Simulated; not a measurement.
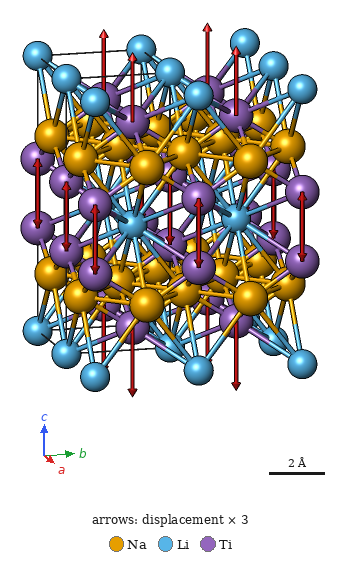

A relaxation of a crystal of Na$_{2}$LiTi$_{2}$ (built on the ThCr2Si2 type) (coarse preliminary run). The starting structure is drawn; red arrows show the displacements (the part carried along by the change of the cell is left out), magnified 3 times.

A ball-and-stick model of the conventional cell (2 times the calculation's cell), repeated 2 × 2 × 1 with one cell outlined, seen slightly off an axis. Lengths and directions refer to the drawn axes.

Case: ThCr2Si2 type (I4/mmm, No. 139).

Method: DFT PBE, scalar-relativistic, plane waves, PAW. Set-up: plane-wave cutoff 420 eV; k-point mesh 6 × 6 × 6; occupations gaussian; smearing width 0.1 eV; no spin polarisation; cell and atoms relaxed; force threshold 0.04 eV/Å; at most 70 steps.

Which element moves most?

Answer. Titanium: up to 0.88 Å, against 0.00 Å for sodium.

Describe the change and its energy.

Answer. Over 14 accepted moves (17 points after the start) the energy falls by 6.561 eV per cell of the calculation. The largest force component goes from 5.4 to 0.033 eV/Å. The pressure goes from 24.96 to 0.09 GPa. The line search rejected the trial step at point 3 of the run, counted from 0. At 2 points the geometry stayed and the basis and grid were re-selected for the new cell (energy shift of 0.244 eV per cell of the calculation at most each time). The largest moves relative to the cell, 0.88 Å, are those of Ti atoms. Na and Li stay in place. The drawn cell changes as follows: a = b 3.951 → 4.047 Å (+2.4 %), c 10.368 → 14.848 Å (+43.2 %); the volume changes by +50.2 %. Among the contacts that change: Na–Ti 2.357 → 3.393 Å, Li–Na 3.259 → 4.228 Å, Ti–Ti 2.613 → 1.977 Å, Na–Na 2.794 → 2.862 Å. The space group stays I4/mmm (No. 139).

The PBE cell relaxation behind this (5 atoms in its input) took 95 s of wall time on one thread of Arm Neoverse V1, with a peak memory of 0.42 GiB. Command: `dft run input.yaml --threads 1 --pin off --max-ram 2560MiB --backend cpu --events-out ev --progress --plain --runs-dir out`. The host was shared with other jobs. The program was a development build.
